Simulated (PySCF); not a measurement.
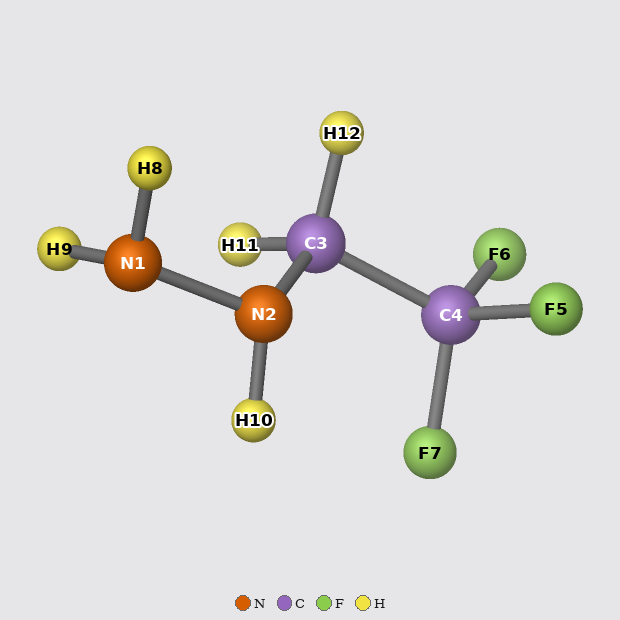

Computed geometry: GFN2-xTB optimisation. No frequency run is at hand to confirm it as a minimum. Properties computed with delta-SCF UKS SCAN, pcX-2 on the ionised atom, pcseg-1 elsewhere, spin-free X2C (PySCF 2.14.0).

Give the core-electron binding energies (to vacuum) of N1 1s, N2 1s, C3 1s, C4 1s, F5 1s.

| atom | level | binding energy (eV) |
| --- | --- | --- |
| N1 | 1s | 406.3 |
| N2 | 1s | 406.3 |
| C3 | 1s | 292.6 |
| C4 | 1s | 298.4 |
| F5 | 1s | 694.0 |

The PySCF run behind this (12 atoms in its input) took 1.9 min of wall time on one thread (processor not recorded).
